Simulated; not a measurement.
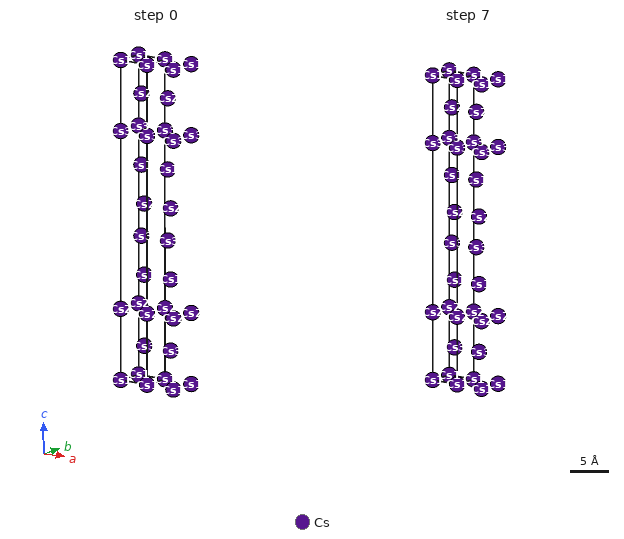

The structure of solid Cs (built on the samarium (9R)_166 type) before (left) and after (right) a relaxation, at one scale.

A spheres-only model of the conventional cell (3 times the calculation's cell), repeated 2 × 1 × 1 with one cell outlined, seen slightly off an axis. Lengths and directions refer to the drawn axes.

Case: samarium (9R) type (R-3m, No. 166).

Method: DFT PBE, scalar-relativistic, plane waves, PAW.

The input:
```yaml
crystal:
  lattice:
    - [2.9483985802, 1.7022587139, 14.2494253334]
    - [-2.9483985802, 1.7022587139, 14.2494253334]
    - [0.0, -3.404517428, 14.2494253334]
  atoms:
    - { symbol: Cs, position: [0.0, 0.0, 0.0] }
    - { symbol: Cs, position: [0.22222, 0.22222, 0.22222] }
    - { symbol: Cs, position: [0.77778, 0.77778, 0.77778] }
basis:
  ecutwfc: 420
kpoints:
  mp_grid: { grid: [9, 9, 9] }
hamiltonian:
  xc: pbe
scf:
  occupations: { method: gaussian, width: 0.1 }
output:
  forces: true
  stress: true
  eigenvalues: true
relax:
  adjacent_minimum: "off"
  f_tol: 0.01
  max_steps: 80
  cell: { stress_tol: 0.05 }
```

Question: Describe what moved and what it gained.

Answer: The energy falls by 26.0 meV per atom in 6 accepted moves (7 points after the start). Largest force component: 0.00048 eV/Å at the start, 0.00012 eV/Å at the end. The pressure goes from −0.27 to 0.00 GPa. At 1 point the geometry stayed and the basis and grid were re-selected for the new cell (energy shift of 0.1 meV per atom at most each time). No atom moves by more than 0.005 Å relative to the cell. The drawn cell changes as follows: a = b 5.897 → 5.468 Å (−7.3 %), c 42.748 → 40.684 Å (−4.8 %); the volume changes by −18.2 %. Some distances before and after: Cs1–Cs1 5.897 → 5.468 Å, Cs1–Cs2 5.844 → 5.514 Å. The space group stays R-3m (No. 166). The run took about 3 core-minutes on a shared host.
